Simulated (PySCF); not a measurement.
Run report: C$_{4}$H$_{6}$F$_{2}$O$_{2}$, NMR shielding calculation

- system: C$_{4}$H$_{6}$F$_{2}$O$_{2}$ (ethyl difluoroacetate), SMILES CCOC(=O)C(F)F
- method: GIAO PBE/pcSseg-1 NMR shielding, non-relativistic, gas phase (PySCF 2.14.0)

The geometry comes from this level: GFN2-xTB, MD frame at 11850 fs, 800 K. Figures and captions count atoms from 1; the log counts them from 0 in places.

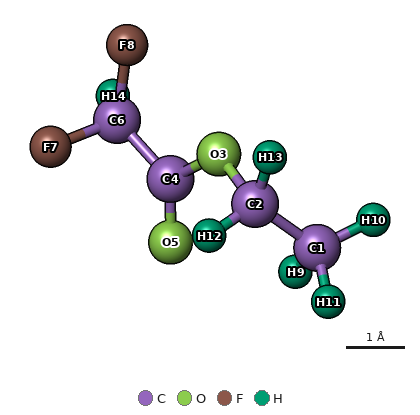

*The structure (ball-and-stick view, seen at a tilt; atoms are numbered from 1 in the order of the input).*

Bond lengths as drawn: C–C 1.45 to 1.47 Å, C–F 1.37 to 1.42 Å, C–H 1.02 to 1.12 Å and C–O 1.16 to 1.43 Å.

The input:
```
{"job": {"kind": "nmr", "xc": "PBE", "basis": "pcSseg-1", "pop": false}, "charge": 0, "multiplicity": 1}
C      5.310417    -5.801084     3.717331
C      4.075418    -5.425804     4.367875
O      3.356332    -6.553052     4.863562
C      3.734952    -7.296375     5.976145
O      4.820767    -7.283452     6.393097
C      2.643233    -8.054459     6.614672
F      2.470887    -7.266341     7.723456
F      1.395211    -8.006003     5.938533
H      5.790026    -6.428944     4.362960
H      5.300118    -6.264254     2.704692
H      6.034183    -4.941284     3.719953
H      4.157684    -4.804612     5.207472
H      3.266609    -5.136570     3.755962
H      2.546014    -9.153501     6.748036
```

The first line tells a small driver script what to run in PySCF; the rest is the geometry in Å.

Machine: 1 CPU thread, shared host.

Run as:
```bash
OMP_NUM_THREADS=1 python <driver script> task.json out
```

Log:
```
coarse grid: 12408 points
cycle   1  E = -505.1653634186  dE =  1.276e+00  |g| = 1.208e+00  |ddm| = 3.303e+00
cycle   2  E = -504.0484212680  dE =  1.117e+00  |g| = 2.744e+00  |ddm| = 2.557e+00
cycle   3  E = -505.3789491935  dE = -1.331e+00  |g| = 4.720e-01  |ddm| = 1.974e+00
cycle   4  E = -505.4109220360  dE = -3.197e-02  |g| = 2.716e-01  |ddm| = 4.823e-01
cycle   5  E = -505.4232098458  dE = -1.229e-02  |g| = 7.522e-02  |ddm| = 1.950e-01
cycle   6  E = -505.4243361910  dE = -1.126e-03  |g| = 1.978e-02  |ddm| = 6.018e-02
cycle   7  E = -505.4244023955  dE = -6.620e-05  |g| = 7.922e-03  |ddm| = 1.777e-02
cycle   8  E = -505.4244119091  dE = -9.514e-06  |g| = 1.913e-03  |ddm| = 5.540e-03
final grid: 122688 points
cycle   9  E = -505.5363937023  dE =  3.453e-06  |g| = 2.555e-02  |ddm| = 3.367e-02
cycle  10  E = -505.5359876868  dE =  4.060e-04  |g| = 5.399e-02  |ddm| = 4.353e-02
cycle  11  E = -505.5365045578  dE = -5.169e-04  |g| = 6.955e-03  |ddm| = 3.085e-02
cycle  12  E = -505.5365133199  dE = -8.762e-06  |g| = 1.799e-03  |ddm| = 4.827e-03
cycle  13  E = -505.5365138404  dE = -5.204e-07  |g| = 6.166e-04  |ddm| = 1.522e-03
cycle  14  E = -505.5365139243  dE = -8.392e-08  |g| = 9.978e-05  |ddm| = 5.051e-04
cycle  15  E = -505.5365139259  dE = -1.605e-09  |g| = 4.159e-05  |ddm| = 8.835e-05
cycle  16  E = -505.5365139261  dE = -2.515e-10  |g| = 1.128e-05  |ddm| = 3.202e-05
```

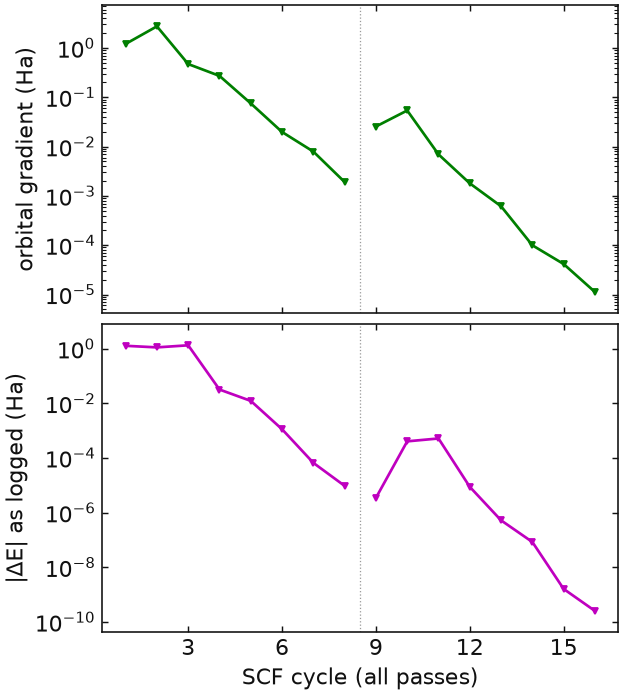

*Convergence of the self-consistent field: orbital gradient and size of the energy change against the SCF cycle. The dotted line marks the change from a coarse to the final integration grid.*

The first 8 cycles use a coarse grid, the final grid takes over at cycle 9, and the field converges after 16 cycles in all.

```
converged SCF energy = -505.5365139261

GIAO shielding tensors (ppm)
atom      isotropic    diamagn.    paramagn.     s11        s22        s33       span
  0 C      174.246     235.195     -60.950    158.379    175.563    188.795     30.417
  1 C      117.682     253.001    -135.320     73.802    111.115    168.128     94.326
  2 O       91.586     417.490    -325.904    -86.108    139.787    221.079    307.187
  3 C       16.889     236.992    -220.103    -82.328     57.490     75.506    157.834
  4 O      -95.807     396.442    -492.250   -345.880   -241.367    299.824    645.704
  5 C       60.002     212.700    -152.698     20.663     74.998     84.346     63.683
  6 F      259.206     463.125    -203.919    124.603    287.716    365.299    240.695
  7 F      255.478     505.778    -250.300    105.069    326.631    334.736    229.667
  8 H       30.717      24.666       6.052     24.633     31.993     35.527     10.894
  9 H       29.756      30.391      -0.634     26.081     27.245     35.943      9.862
 10 H       29.815      31.523      -1.708     25.595     27.496     36.356     10.761
 11 H       27.754      40.649     -12.895     22.248     29.119     31.894      9.647
 12 H       27.327      45.952     -18.625     20.996     28.683     32.303     11.307
 13 H       23.309       9.805      13.504     18.274     23.095     28.558     10.283
```

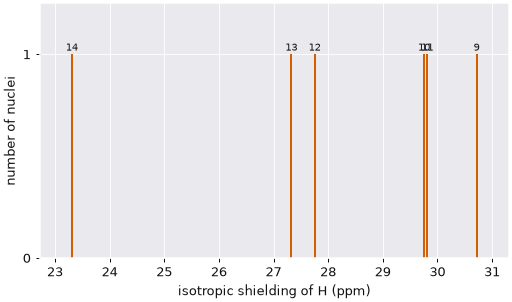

*Isotropic shieldings of the hydrogen nuclei in this fixed geometry, labelled by atom number; shielding grows to the right, so chemical shift grows to the left.*

The least shielded is H14 (23.3 ppm), the most shielded H9 (30.7 ppm).

Key numbers:

```json
{"quantity": "outcome", "value": "converged"}
{"quantity": "total energy", "value": "−505.536514 hartree"}
{"quantity": "HOMO", "value": "−6.73 eV"}
{"quantity": "LUMO", "value": "−1.75 eV"}
{"quantity": "dipole moment", "value": "1.63 D"}
{"quantity": "isotropic shielding, C", "value": "16.9 to 174.2 ppm"}
{"quantity": "isotropic shielding, O", "value": "−95.8 to 91.6 ppm"}
{"quantity": "isotropic shielding, F", "value": "255.5 to 259.2 ppm"}
{"quantity": "isotropic shielding, H", "value": "23.3 to 30.7 ppm"}
{"quantity": "wall time", "value": "22 s"}
{"quantity": "peak memory", "value": "0.59 GiB"}
```

Hardware: one thread of AMD EPYC 9B14. The machine was shared with other jobs.
